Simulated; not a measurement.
# ZrTl2: a trial structure relaxed, part 2 of 3

Aim: relax ZrTl2 from this start, MoSi2 (C11b) type (I4/mmm, No. 139), and see where it ends.

DFT PBE, scalar-relativistic, plane waves, PAW. The steps go on from the part before.

## Step 3: Relaxing cell and atoms

input.yaml reads:

```yaml
crystal:
  lattice:
    - [-1.9412514186, 1.9412514186, 4.7621323862]
    - [1.9412514186, -1.9412514186, 4.7621323862]
    - [1.9412514186, 1.9412514186, -4.7621323862]
  atoms:
    - { symbol: Zr, position: [0.0, 0.0, 0.0] }
    - { symbol: Tl, position: [0.665, 0.665, 0.0] }
    - { symbol: Tl, position: [0.335, 0.335, 0.0] }
basis:
  ecutwfc: 420
kpoints:
  mp_grid: { grid: [16, 16, 16] }
hamiltonian:
  xc: pbe
scf:
  occupations: { method: gaussian, width: 0.1 }
output:
  forces: true
  stress: true
  eigenvalues: true
relax:
  adjacent_minimum: "off"
  f_tol: 0.01
  max_steps: 80
  cell: { stress_tol: 0.05 }
```

Command:

```sh
$ dft run input.yaml --threads 1 --pin off --max-ram 2560MiB --backend cpu --events-out ev --progress --plain --runs-dir out
```

Output:

```text
Warning: RAYON_NUM_THREADS=1 ignored (pool sized by the plan → 1); use --threads N
basis.fft_grid_basis auto: the FFT boxes are laid along the combinations [[1, 0, 1], [0, 1, 1], [0, 0, 1]] of the cell's own vectors, 3.883, 3.883 and 5.497 Å long. The dense box has 27×27×40 points. Along the cell's own vectors, as sized, it would have 40×40×40, 2.19 times as many. Of the 16 symmetry operations that the crystal satisfies within crystal.symmetry.tolerance (time reversal apart; of a slab, those that keep its plane) the dense box along the cell's own vectors carries 16, and the one as laid loses 12 of those. basis.fft_grid_basis: typed keeps the cell's own vectors: state it where this run's energies or levels are differenced outside the engine with another run's, or held beside a run that keeps those vectors.
Engine: dft, x86_64-unknown-linux-gnu
Pseudopotentials: kind: paw
Pseudopotential: Zr, paw, valence charge 12, recommended cutoff 420 eV (normal), Zr.paw
Pseudopotential: Tl, paw, valence charge 13, recommended cutoff 420 eV (normal), Tl.paw
Functional definition: PBE
  parameter kappa = 0.804
  parameter beta = 0.06672455060314922
  exchange = pbe_x(kappa = kappa, mu = beta*pi^2/3)
  correlation = pbe_c(beta = beta)
Crystal: 3 atoms, lattice volume = 71.784 Å³
Basis set: ecut = 420 eV, 1387 PW (Γ), FFT grids on a1+a3, a2+a3, a3, exchange–correlation on 54×54×80 points (8 copies of the dense FFT grid, shifted against one another)
Bands: 23, of which v1, the nominal top of the filled ones, is band 19 counted from 1 (18 counted from 0)
Symmetry: 16 space group operations
Space group: I4/mmm (ITA 139), of the structure as read, at distance tolerance 4.2e-5 Å
k-points: 349 of 4096
Non-local potential: Zr, projectors of the file, l = 0: 3, l = 1: 2, l = 2: 2, l = 3: 2
Non-local potential: Tl, projectors of the file, l = 0: 2, l = 1: 2, l = 2: 2, l = 3: 1
PAW form: soft (Blöchl's): semilocal exchange-correlation on the pseudo side does not see the compensation charge
PAW one-centre angular grid: Zr, 590 points (default); XC on 64 Gauss nodes
PAW one-centre angular grid: Tl, 590 points (default); XC on 64 Gauss nodes
Initial density: superposition of atomic densities (neutral atoms: chi_scale 0, normalization atom), corrected by the library's trained network
Initial wavefunctions: pseudopotential atomic-orbital guess
Functional: x = pbe(κ = 0.804, μ = 0.2195149727645171), c = pbe(β = 0.06672455060314922)
SCF iter   1: F=—  HF=-27071.131839 eV  |F-HF|=—  |Δ(HF+E_count)|=         —  Δρ=4.57e-3  dr2=1.56e-2  ethr=1.77e-3  ⟨swp⟩=5.5  Hψ=36129  notcnv=0
preconditioner: auto → Kerker (q_TF=auto, 2.454 Å⁻¹)  [metal: Δε(μ)=0.002 eV  Ē_g=10.344 eV  σ=0.100 eV  W_gap=0.01  n_scr=14 (ndim 8)  ℏωp=24.0 eV  f_vac=0.000  D(μ)=4.43/eV (n_scr^D=36)]
SCF iter   2: F=—  HF=-27071.129110 eV  |F-HF|=—  |Δ(HF+E_count)|=   2.73e-3  Δρ=2.40e-3  dr2=4.60e-3  ethr=4.11e-5  ⟨swp⟩=1.1  Hψ=10905  notcnv=0
SCF iter   3: F=—  HF=-27071.128319 eV  |F-HF|=—  |Δ(HF+E_count)|=   7.91e-4  Δρ=4.01e-4  dr2=1.23e-4  ethr=1.21e-5  ⟨swp⟩=2.4  Hψ=12433  notcnv=0
SCF iter   4: F=—  HF=-27071.128314 eV  |F-HF|=—  |Δ(HF+E_count)|=   4.12e-6  Δρ=7.13e-5  dr2=3.85e-6  ethr=3.24e-7  ⟨swp⟩=2.4  Hψ=13029  notcnv=0
SCF iter   5: F=—  HF=-27071.128317 eV  |F-HF|=—  |Δ(HF+E_count)|=   2.78e-6  Δρ=1.96e-5  dr2=2.10e-7  ethr=1.01e-8  ⟨swp⟩=2.7  Hψ=14936  notcnv=0
SCF iter   6: F=-27071.128317 eV  HF=-27071.128317 eV  |F-HF|=2.80e-9  |Δ(HF+E_count)|=   4.51e-8  Δρ=4.50e-6  dr2=1.47e-8  ethr=2.63e-10  ⟨swp⟩=4.2  Hψ=29946  notcnv=0
SCF 1 converged in 6 iterations: F = -27071.128317 eV  dr2 = 1.47e-8
relax step   1: F+E_penalty+E_count = -27071.12831731 eV  Δ(F+E_penalty+E_count) = +0.000e0 eV  max|allowed force component| = 2.686e-1 eV/Å  Δτ_max = 0.0000 Å  P = +3.804 GPa  Ω = 71.784 Å³  (6 SCF iters, dr2 threshold 1.00e-7 eV, accepted)
Crystal: 3 atoms, lattice volume = 76.174 Å³
Basis set: ecut = 420 eV, 1517 PW (Γ), FFT grids on a1+a3, a2+a3, a3, exchange–correlation on 54×54×80 points (8 copies of the dense FFT grid, shifted against one another)
Initial density: handed on by an earlier stage of this run
Initial wavefunctions: those handed on with the density
iter 1 solved again at ethr=1.66e-4 eV; its pass at ethr=3.10e-3 eV (dr2=6.31e-2 eV) is discarded
SCF iter   1: F=—  HF=-27071.270416 eV  |F-HF|=—  |Δ(HF+E_count)|=         —  Δρ=5.92e-3  dr2=6.25e-2  ethr=1.66e-4  ⟨swp⟩=1.0  Hψ=44552  notcnv=0
preconditioner: auto → Kerker (q_TF=auto, 2.430 Å⁻¹)  [metal: Δε(μ)=0.003 eV  Ē_g=10.306 eV  σ=0.100 eV  W_gap=0.01  n_scr=14 (ndim 8)  ℏωp=23.3 eV  f_vac=0.000  D(μ)=3.62/eV (n_scr^D=32)]
SCF iter   2: F=—  HF=-27071.259789 eV  |F-HF|=—  |Δ(HF+E_count)|=   1.06e-2  Δρ=3.11e-3  dr2=1.20e-2  ethr=1.65e-4  ⟨swp⟩=1.9  Hψ=8679  notcnv=0
SCF iter   3: F=—  HF=-27071.257725 eV  |F-HF|=—  |Δ(HF+E_count)|=   2.06e-3  Δρ=9.65e-4  dr2=6.70e-4  ethr=3.15e-5  ⟨swp⟩=2.0  Hψ=9321  notcnv=0
SCF iter   4: F=—  HF=-27071.257721 eV  |F-HF|=—  |Δ(HF+E_count)|=   4.41e-6  Δρ=1.55e-4  dr2=2.57e-5  ethr=1.76e-6  ⟨swp⟩=3.0  Hψ=14919  notcnv=0
SCF iter   5: F=—  HF=-27071.257729 eV  |F-HF|=—  |Δ(HF+E_count)|=   8.04e-6  Δρ=3.59e-5  dr2=1.54e-6  ethr=6.76e-8  ⟨swp⟩=2.1  Hψ=10191  notcnv=0
SCF iter   6: F=-27071.257728 eV  HF=-27071.257728 eV  |F-HF|=7.73e-8  |Δ(HF+E_count)|=   2.39e-7  Δρ=1.14e-5  dr2=1.71e-7  ethr=7.89e-10  ⟨swp⟩=5.0  Hψ=36190  notcnv=0
SCF 2 converged in 6 iterations: F = -27071.257728 eV  dr2 = 1.71e-7
relax step   2: F+E_penalty+E_count = -27071.25772837 eV  Δ(F+E_penalty+E_count) = -1.294e-1 eV  max|allowed force component| = 7.673e-3 eV/Å  Δτ_max = 0.0403 Å  P = -0.847 GPa  Ω = 76.174 Å³  energy of the carried Pulay correction = -1.255e-3 eV  (6 SCF iters, dr2 threshold 3.00e-7 eV, accepted)
Crystal: 3 atoms, lattice volume = 75.989 Å³
Basis set: ecut = 420 eV, 1501 PW (Γ), FFT grids on a1+a3, a2+a3, a3, exchange–correlation on 54×54×80 points (8 copies of the dense FFT grid, shifted against one another)
iter 1 solved again at ethr=3.37e-5 eV; its pass at ethr=3.10e-3 eV (dr2=1.28e-2 eV) is discarded
SCF iter   1: F=—  HF=-27071.359100 eV  |F-HF|=—  |Δ(HF+E_count)|=         —  Δρ=4.01e-3  dr2=1.32e-2  ethr=3.37e-5  ⟨swp⟩=1.8  Hψ=49596  notcnv=0
preconditioner: auto → Kerker (q_TF=auto, 2.431 Å⁻¹)  [metal: Δε(μ)=0.007 eV  Ē_g=10.221 eV  σ=0.100 eV  W_gap=0.04  n_scr=16 (ndim 8)  ℏωp=23.3 eV  f_vac=0.000  D(μ)=2.85/eV (n_scr^D=24)]
SCF iter   2: F=—  HF=-27071.357924 eV  |F-HF|=—  |Δ(HF+E_count)|=   1.18e-3  Δρ=2.41e-3  dr2=5.05e-3  ethr=3.37e-5  ⟨swp⟩=1.0  Hψ=8029  notcnv=0
SCF iter   3: F=—  HF=-27071.357209 eV  |F-HF|=—  |Δ(HF+E_count)|=   7.14e-4  Δρ=2.58e-4  dr2=4.68e-5  ethr=1.33e-5  ⟨swp⟩=2.9  Hψ=13409  notcnv=0
SCF iter   4: F=—  HF=-27071.357208 eV  |F-HF|=—  |Δ(HF+E_count)|=   9.05e-7  Δρ=5.29e-5  dr2=3.32e-6  ethr=1.23e-7  ⟨swp⟩=2.1  Hψ=13662  notcnv=0
SCF iter   5: F=—  HF=-27071.357208 eV  |F-HF|=—  |Δ(HF+E_count)|=   2.41e-7  Δρ=1.82e-5  dr2=4.70e-7  ethr=7.89e-10  ⟨swp⟩=5.1  Hψ=36151  notcnv=0
SCF iter   6: F=-27071.357208 eV  HF=-27071.357208 eV  |F-HF|=2.76e-9  |Δ(HF+E_count)|=   5.47e-9  Δρ=5.73e-6  dr2=2.35e-8  ethr=7.89e-10  ⟨swp⟩=4.0  Hψ=24002  notcnv=0
SCF 3 converged in 6 iterations: F = -27071.357208 eV  dr2 = 2.35e-8
relax step   3: F+E_penalty+E_count = -27071.35720799 eV  Δ(F+E_penalty+E_count) = -9.948e-2 eV  max|allowed force component| = 3.728e-1 eV/Å  Δτ_max = 0.0439 Å  P = -1.170 GPa  Ω = 75.989 Å³  energy of the carried Pulay correction = -1.204e-3 eV  (6 SCF iters, dr2 threshold 3.00e-7 eV, accepted)
[... from here on, the SCF cycles and remarks between the steps are left out ...]
relax step   4: F+E_penalty+E_count = -27071.46734868 eV  Δ(F+E_penalty+E_count) = -1.101e-1 eV  max|allowed force component| = 3.272e-1 eV/Å  Δτ_max = 0.0293 Å  P = -0.623 GPa  Ω = 74.840 Å³  energy of the carried Pulay correction = -8.838e-4 eV  (6 SCF iters, dr2 threshold 3.00e-7 eV, accepted)
relax step   5: F+E_penalty+E_count = -27071.54354996 eV  Δ(F+E_penalty+E_count) = -7.620e-2 eV  max|allowed force component| = 8.671e-3 eV/Å  Δτ_max = 0.0660 Å  P = +0.613 GPa  Ω = 73.432 Å³  energy of the carried Pulay correction = -4.827e-4 eV  (6 SCF iters, dr2 threshold 3.00e-7 eV, accepted)
relax step   6: F+E_penalty+E_count = -27071.55568306 eV  Δ(F+E_penalty+E_count) = -1.213e-2 eV  max|allowed force component| = 1.729e-2 eV/Å  Δτ_max = 0.0211 Å  P = +0.327 GPa  Ω = 73.451 Å³  energy of the carried Pulay correction = -4.883e-4 eV  (6 SCF iters, dr2 threshold 3.00e-7 eV, accepted)
relax step   7: F+E_penalty+E_count = -27071.55720430 eV  Δ(F+E_penalty+E_count) = -1.521e-3 eV  max|allowed force component| = 1.448e-3 eV/Å  Δτ_max = 0.0005 Å  P = -0.114 GPa  Ω = 74.030 Å³  energy of the carried Pulay correction = -6.542e-4 eV  (5 SCF iters, dr2 threshold 3.00e-7 eV, accepted)
relax step   8: F+E_penalty+E_count = -27071.55732367 eV  Δ(F+E_penalty+E_count) = -1.194e-4 eV  max|allowed force component| = 2.466e-4 eV/Å  Δτ_max = 0.0002 Å  P = +0.026 GPa  Ω = 73.872 Å³  energy of the carried Pulay correction = -6.091e-4 eV  (5 SCF iters, dr2 threshold 5.18e-8 eV, accepted)
relax step   9: F+E_penalty+E_count = -27071.59004386 eV  Δ(F+E_penalty+E_count) = -3.272e-2 eV  max|allowed force component| = 3.036e-4 eV/Å  Δτ_max = 0.0000 Å  P = +0.743 GPa  Ω = 73.872 Å³  stress off target by 2.11e0 GPa  SCF on the basis re-selected at this cell (its energy is not comparable with the rows above)  (7 SCF iters)
relax step  10: F+E_penalty+E_count = -27071.61358526 eV  Δ(F+E_penalty+E_count) = -2.354e-2 eV  max|allowed force component| = 1.848e-3 eV/Å  Δτ_max = 0.0171 Å  P = +0.466 GPa  Ω = 74.482 Å³  energy of the carried Pulay correction = -1.851e-4 eV  (5 SCF iters, dr2 threshold 3.00e-7 eV, accepted)
relax step  11: F+E_penalty+E_count = -27071.63841713 eV  Δ(F+E_penalty+E_count) = -2.483e-2 eV  max|allowed force component| = 3.763e-2 eV/Å  Δτ_max = 0.0214 Å  P = +0.318 GPa  Ω = 75.074 Å³  energy of the carried Pulay correction = -3.685e-4 eV  (5 SCF iters, dr2 threshold 3.00e-7 eV, accepted)
relax step  12: F+E_penalty+E_count = -27071.65523992 eV  Δ(F+E_penalty+E_count) = -1.682e-2 eV  max|allowed force component| = 1.382e-2 eV/Å  Δτ_max = 0.0012 Å  P = +0.581 GPa  Ω = 74.844 Å³  energy of the carried Pulay correction = -3.234e-4 eV  (5 SCF iters, dr2 threshold 3.00e-7 eV, accepted)
relax step  13: F+E_penalty+E_count = -27071.66039147 eV  Δ(F+E_penalty+E_count) = -5.152e-3 eV  max|allowed force component| = 2.040e-2 eV/Å  Δτ_max = 0.0142 Å  P = +0.177 GPa  Ω = 75.583 Å³  energy of the carried Pulay correction = -5.455e-4 eV  (5 SCF iters, dr2 threshold 3.00e-7 eV, accepted)
relax step  14: F+E_penalty+E_count = -27071.66085959 eV  Δ(F+E_penalty+E_count) = -4.681e-4 eV  max|allowed force component| = 6.908e-3 eV/Å  Δτ_max = 0.0040 Å  P = -0.144 GPa  Ω = 75.892 Å³  energy of the carried Pulay correction = -6.265e-4 eV  (5 SCF iters, dr2 threshold 1.79e-7 eV, accepted)
relax step  15: F+E_penalty+E_count = -27071.66099555 eV  Δ(F+E_penalty+E_count) = -1.360e-4 eV  max|allowed force component| = 9.465e-5 eV/Å  Δτ_max = 0.0000 Å  P = +0.019 GPa  Ω = 75.695 Å³  energy of the carried Pulay correction = -5.719e-4 eV  (5 SCF iters, dr2 threshold 6.59e-8 eV, accepted)
relax step  16: F+E_penalty+E_count = -27071.66303826 eV  Δ(F+E_penalty+E_count) = -2.043e-3 eV  max|allowed force component| = 8.102e-4 eV/Å  Δτ_max = 0.0000 Å  P = +0.055 GPa  Ω = 75.695 Å³  stress off target by 1.65e-1 GPa  SCF on the basis re-selected at this cell (its energy is not comparable with the rows above)  (6 SCF iters)
relax step  17: F+E_penalty+E_count = -27071.66322210 eV  Δ(F+E_penalty+E_count) = -1.838e-4 eV  max|allowed force component| = 2.463e-5 eV/Å  Δτ_max = 0.0011 Å  P = +0.014 GPa  Ω = 75.778 Å³  energy of the carried Pulay correction = -2.393e-5 eV  (4 SCF iters, dr2 threshold 6.81e-8 eV, accepted)
relax step  18: F+E_penalty+E_count = -27071.66323844 eV  Δ(F+E_penalty+E_count) = -1.634e-5 eV  max|allowed force component| = 5.866e-4 eV/Å  Δτ_max = 0.0003 Å  P = +0.002 GPa  Ω = 75.805 Å³  energy of the carried Pulay correction = -3.204e-5 eV  (5 SCF iters, dr2 threshold 6.51e-9 eV, accepted)
iter 1 solved again at ethr=1.11e-8 eV; its pass at ethr=3.10e-3 eV (dr2=4.23e-6 eV) is discarded
SCF iter   1: F=—  HF=-27071.663265 eV  |F-HF|=—  |Δ(HF+E_count)|=         —  Δρ=9.37e-6  dr2=9.12e-9  ethr=1.11e-8  ⟨swp⟩=3.7  Hψ=56814  notcnv=0
preconditioner: auto → Kerker (q_TF=auto, 2.432 Å⁻¹)  [metal: Δε(μ)=0.011 eV  Ē_g=10.301 eV  σ=0.100 eV  W_gap=0.06  n_scr=20 (ndim 8)  ℏωp=23.4 eV  f_vac=0.000  D(μ)=1.40/eV (n_scr^D=2)]
SCF iter   2: F=—  HF=-27071.663269 eV  |F-HF|=—  |Δ(HF+E_count)|=   4.07e-6  Δρ=4.93e-6  dr2=2.59e-9  ethr=2.40e-11  ⟨swp⟩=2.0  Hψ=14669  notcnv=0
SCF iter   3: F=—  HF=-27071.663269 eV  |F-HF|=—  |Δ(HF+E_count)|=   9.06e-9  Δρ=2.73e-7  dr2=5.10e-11  ethr=6.81e-12  ⟨swp⟩=2.0  Hψ=14210  notcnv=0
SCF iter   4: F=-27071.663269 eV  HF=-27071.663269 eV  |F-HF|=7.28e-12  |Δ(HF+E_count)|=  1.82e-11  Δρ=1.00e-7  dr2=1.00e-11  ethr=1.00e-12  ⟨swp⟩=5.1  Hψ=34053  notcnv=0
SCF 19 converged in 4 iterations: F = -27071.663269 eV  dr2 = 1.00e-11
relax step  19: F+E_penalty+E_count = -27071.66326898 eV  Δ(F+E_penalty+E_count) = -3.055e-5 eV  max|allowed force component| = 5.779e-4 eV/Å  Δτ_max = 0.0000 Å  P = +0.002 GPa  Ω = 75.805 Å³  stress off target by 2.82e-3 GPa  SCF on the basis re-selected at this cell (its energy is not comparable with the rows above)  (4 SCF iters)
basis re-selected at this cell: Δ(F+E_penalty+E_count) = -3.055e-5 eV, ΔP = -0.000 GPa vs the last step (what re-selecting the basis moved, of the pressure what is left beyond the Pulay correction that the steps carried, after the strain that the cell walked since its last selection, with what the two solves' SCF thresholds leave and, on support functions, any second-order correction that the steps lacked; it is no measure of the basis error at this ecutwfc). This SCF's stress stands 2.82e-3 GPa from its target on what of the cell is left free (relax.cell.stress_tol is 5.00e-2 GPa) and its largest allowed force component is 5.78e-4 eV/Å (relax.f_tol is 1.00e-2 eV/Å): within both
SCF converged after 4 iterations
Free energy (F): -27071.663269 eV
Harris-Foulkes:  -27071.663269 eV  (|F-HF|=7.28e-12)
Internal energy: -27071.656282 eV  (E = F + TS)
E sigma→0 (E₀):  -27071.659775 eV
Entropy (-TS):   -0.006987 eV (-2.329 meV/atom)
Fermi energy:    12.517857 eV
--- Per-component energies (eV) ---
  E_band       = -53.944250
  E_kinetic    = 1002.191564
  E_local      = -2287.745943  (includes V_loc(G=0)·N_el)
  E_nonlocal   = 714.684305
  E_hartree    = 811.318323
  E_xc         = -621.725870
  E_vxc        = -473.994957  (∫ρ·V_xc dr)
  E_paw        = -23286.131872  (= ΣΔE_a)
  E_vpaw       = -631.715960  (= ΣTr[D̂ρ^β])
  E_aug_tail   = 0.000092  (compensation charges beyond the density's cutoff)
  E_ewald      = -3404.246882
  E_smearing   = -0.006987  (= −TS)
  E_closure    = -0.000000  (closes the sum)
  Σ components = -27071.663269   (vs F -27071.663269, Δ=0.00e0)
--- Forces (eV/Å), atoms counted from 1 ---
  atom   1  Zr    -0.00000000     0.00000000    -0.00000000
  atom   2  Tl     0.00000000     0.00000000    -0.00057788
  atom   3  Tl    -0.00000000    -0.00000000     0.00057788
  max |Σ_I F_I| component: 1.08e-19 eV/Å
--- Stress (GPa, compression-positive) ---
        0.002818      -0.000000      -0.000000
       -0.000000       0.002818       0.000000
       -0.000000       0.000000       0.000343
  P = ⅓ Tr σ = 0.0020 GPa (0.020 kbar)
--- Band table (eV; the first three rows and the last of 349) ---
  k-point 0: bands = ["-36.8279", "-15.0353", "-14.6192", "-14.6192", "0.4637", "0.6043", "0.6550", "0.8426", "0.9197", "0.9197", "1.1461", "1.1941", "1.1941", "1.2406", "2.6387", "5.7928", "8.3991", "11.4487", "13.0208", "13.8219", "13.8219", "15.6593", "17.8997"]
  k-point 1: bands = ["-36.8259", "-15.0322", "-14.6318", "-14.6305", "0.4937", "0.6308", "0.6784", "0.8564", "0.9072", "0.9243", "1.1153", "1.1771", "1.1897", "1.2233", "2.7575", "5.8448", "8.5589", "11.5261", "13.0699", "13.6634", "13.8437", "15.4262", "17.1729"]
  k-point 2: bands = ["-36.8203", "-15.0236", "-14.6669", "-14.6627", "0.5808", "0.7075", "0.7397", "0.8721", "0.8884", "0.9355", "1.0306", "1.1321", "1.1772", "1.1778", "3.1164", "6.0091", "9.0120", "11.7505", "13.1975", "13.2219", "13.9296", "14.7529", "15.8962"]
  k-point 348: bands = ["-36.8279", "-15.0355", "-14.6192", "-14.6192", "0.4518", "0.5951", "0.6168", "0.9101", "0.9278", "0.9278", "1.1496", "1.1844", "1.1844", "1.2370", "3.1962", "4.3027", "11.0014", "11.4465", "11.9196", "14.0483", "14.0483", "15.4905", "15.6606"]
--- Relaxed structure (16 steps of the walk, 16 accepted, 3 SCFs on fresh bases) ---
  F+E_penalty+E_count = -27071.66326898 eV   max|allowed force component| = 5.779e-4 eV/Å   (the final SCF, on the basis selected at the relaxed cell)
  cell:  # Å, volume = 75.8053 Å³
    - [-1.6800051449443418, 1.680005144944342, 6.714570107559234]
    - [1.6800051449443418, -1.680005144944342, 6.714570107559234]
    - [1.6800051449443418, 1.680005144944342, -6.714570107559234]
  atoms:
    - { symbol: Zr, position: [-3.635630435653068e-19, -3.6356304356531173e-19, -4.849183396470007e-33] }
    - { symbol: Tl, position: [0.6565504723155546, 0.6565504723155546, 1.3512974221305783e-33] }
    - { symbol: Tl, position: [0.34344952768444537, 0.34344952768444537, 1.6851720582113174e-33] }
```

It took 6.9 min on 1 thread of Intel Xeon Platinum 8488C (Sapphire Rapids), shared host; peak memory 0.78 GiB.

Step by step:

| step | E - E(step 1) (eV/cell) | largest force component (eV/Å) | pressure (GPa) | volume (Å³) |
| --- | --- | --- | --- | --- |
| 1 | 0.0000 | 0.2686 | 3.80 | 71.78 |
| 2 | -0.1294 | 0.0077 | -0.85 | 76.17 |
| 3 | -0.2289 | 0.3728 | -1.17 | 75.99 |
| 4 | -0.3390 | 0.3272 | -0.62 | 74.84 |
| 5 | -0.4152 | 0.0087 | 0.61 | 73.43 |
| 6 | -0.4274 | 0.0173 | 0.33 | 73.45 |
| 7 | -0.4289 | 0.0014 | -0.11 | 74.03 |
| 8 | -0.4290 | 0.0002 | 0.03 | 73.87 |
| 9 | -0.4617 | 0.0003 | 0.74 | 73.87 |
| 10 | -0.4853 | 0.0018 | 0.47 | 74.48 |
| 11 | -0.5101 | 0.0376 | 0.32 | 75.07 |
| 12 | -0.5269 | 0.0138 | 0.58 | 74.84 |
| 13 | -0.5321 | 0.0204 | 0.18 | 75.58 |
| 14 | -0.5325 | 0.0069 | -0.14 | 75.89 |
| 15 | -0.5327 | 0.0001 | 0.02 | 75.69 |
| 16 | -0.5347 | 0.0008 | 0.05 | 75.69 |
| 17 | -0.5349 | 0.0000 | 0.01 | 75.78 |
| 18 | -0.5349 | 0.0006 | 0.00 | 75.81 |
| 19 | -0.5350 | 0.0006 | 0.00 | 75.81 |

Step 1 is the start. Steps 9, 16, 19 each repeat the geometry before them on a plane-wave basis chosen anew, so the energy can jump there without any move.

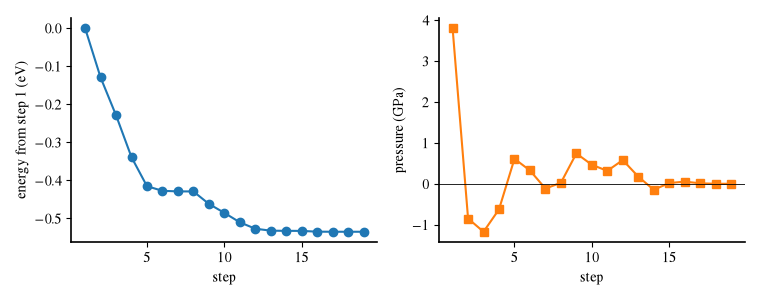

Energy and pressure along the relaxation.

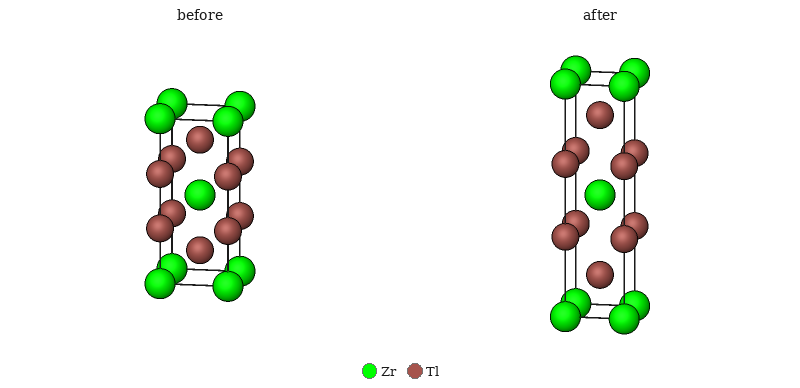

The structure before (left) and after (right) the relaxation, drawn at the same scale.

Lengths and angles in the start's conventional setting:

|  | before | after | change |
| --- | --- | --- | --- |
| a (Å) | 3.883 | 3.360 | -13.5 % |
| b (Å) | 3.883 | 3.360 | -13.5 % |
| c (Å) | 9.524 | 13.429 | +41.0 % |
| volume (Å³/atom) | 23.93 | 25.27 | +5.6 % |
| shortest distance (Å) | 3.143 | 3.172 | +0.9 % |
| space group (0.01 Å) | I4/mmm | I4/mmm | same |

The run keeps the 16 symmetry operations of the start, so it could not have lowered the symmetry.

## Step 4: Variant: n_extra_bands 2

input.yaml reads:

```yaml
crystal:
  lattice:
    - [-1.6800051449, 1.6800051449, 6.7145701076]
    - [1.6800051449, -1.6800051449, 6.7145701076]
    - [1.6800051449, 1.6800051449, -6.7145701076]
  atoms:
    - { symbol: Zr, position: [0.0, 0.0, 0.0] }
    - { symbol: Tl, position: [0.6565504723, 0.6565504723, 0.0] }
    - { symbol: Tl, position: [0.3434495277, 0.3434495277, 0.0] }
basis:
  ecutwfc: 420
kpoints:
  mp_grid: { grid: [16, 16, 16] }
hamiltonian:
  xc: pbe
scf:
  occupations: { method: gaussian, width: 0.1 }
  n_extra_bands: 2
output:
  forces: true
  eigenvalues: true
  stress: true
```

Command:

```sh
$ dft run input.yaml --threads 1 --pin off --max-ram 2560MiB --backend cpu --events-out ev --progress --plain --runs-dir out
```

Output, cut to the lines that bear on the results:

```text
Warning: RAYON_NUM_THREADS=1 ignored (pool sized by the plan → 1); use --threads N
[...]
scf.n_extra_bands = 2 over 19 filled bands (N_el = 38.0): the run solves 21 bands
[...]
[... 4 set-up lines as earlier in the session ...]
[...]
Crystal: 3 atoms, lattice volume = 75.805 Å³
[...]
--- Stress (GPa, compression-positive) ---
        0.003052      -0.000000       0.000000
       -0.000000       0.003052       0.000000
        0.000000       0.000000       0.000535
  P = ⅓ Tr σ = 0.0022 GPa (0.022 kbar)
--- Band table (eV; the first three rows and the last of 349) ---
  k-point 0: bands = ["-36.8278", "-15.0353", "-14.6192", "-14.6192", "0.4637", "0.6043", "0.6550", "0.8426", "0.9197", "0.9197", "1.1461", "1.1941", "1.1941", "1.2406", "2.6387", "5.7928", "8.3991", "11.4487", "13.0208", "13.8219", "13.8219"]
[...]
```

It took 22 s on 1 thread of Intel Xeon Platinum 8488C (Sapphire Rapids), shared host; peak memory 0.7 GiB.

```
    run     ending  energy change  pressure (GPa)  gap (eV)  force (eV/Å)  cycles     time
 step 3  converged              0             0.0      0.00          0.00       -  6.9 min
variant  converged   0.0 meV/atom             0.0      0.00          0.00       6     22 s
```

Same state: the changed band count leaves the energy within 0.5 meV/atom.

[end of part 2 of 3]
